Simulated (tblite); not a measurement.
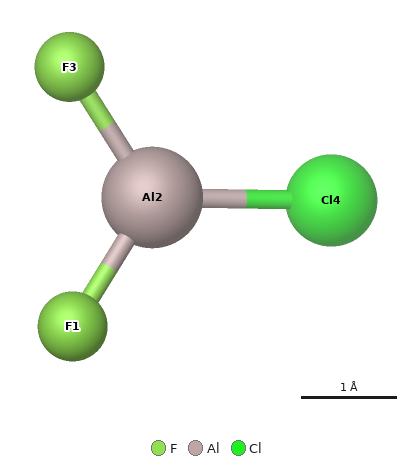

Fig. 1: The input geometry (ball-and-stick view, seen at a tilt; atoms are numbered from 1 in the order of the input). Sticks mark near contacts. Bond lengths as drawn: Al–Cl 2.01 Å and Al–F 1.64 Å.

## Frequency calculation, with input and output: AlClF2

System: AlClF2 (alclf2).
Method: GFN2-xTB harmonic vibrations, gas phase (tblite 0.8.0).

**The input**
```
{"job": {"kind": "ir", "xc": "GFN2-xTB", "basis": "xTB"}, "charge": 0, "multiplicity": 1}
F     -1.123261    -1.220098    -0.338428
Al    -0.038734     0.010827    -0.244471
F     -0.670272     1.452453    -0.717180
Cl     1.852736    -0.233636     0.382732
```

The first line tells a small driver script what to run in tblite; the rest is the geometry in Å.

Launch command:
```bash
OMP_NUM_THREADS=1 python <driver script> task.json out
```

**Output**
```
mode    cm-1     km/mol
  1     145.9     10.25
  2     188.8     43.78
  3     264.1     37.89
  4     503.3      3.47
  5     793.4    159.48
  6     837.5    124.31
ZPE 16.347  H(298)-E 31.687  G(298)-E -58.440 kJ/mol  S 302.29 J/(mol K)
```

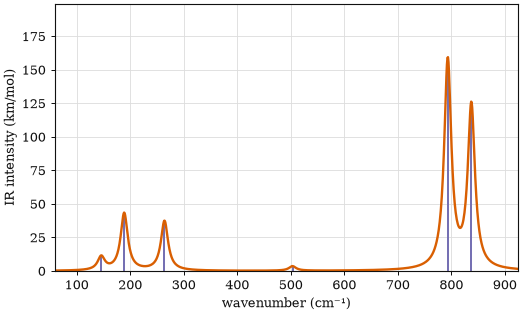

Fig. 2: Harmonic infrared spectrum, unscaled: sticks (degenerate modes added up, dark ones marked on the axis) with a Lorentzian envelope of 16 cm⁻¹ full width, scaled to the tallest stick. 6 modes from 146 to 838 cm⁻¹, none imaginary. The strongest line is at 793 cm⁻¹ (159 km/mol). All modes, in cm⁻¹ (km/mol): 146 (10.2), 189 (44), 264 (38), 503 (3.5), 793 (159), 838 (124).

**Results in brief**

| quantity | value |
| --- | --- |
| outcome | converged |
| total energy | −416.7151 eV |
| zero-point energy | 3.9070 kcal/mol |
| hardware | 1 CPU thread, shared host |
| peak memory | 0.19 GiB |

Cost: the GFN2-xTB harmonic vibrations run behind this (4 atoms in its input) needed 0.09 s (wall time) on one thread of Arm Neoverse V1. The machine was shared with other jobs, which can slow a run.
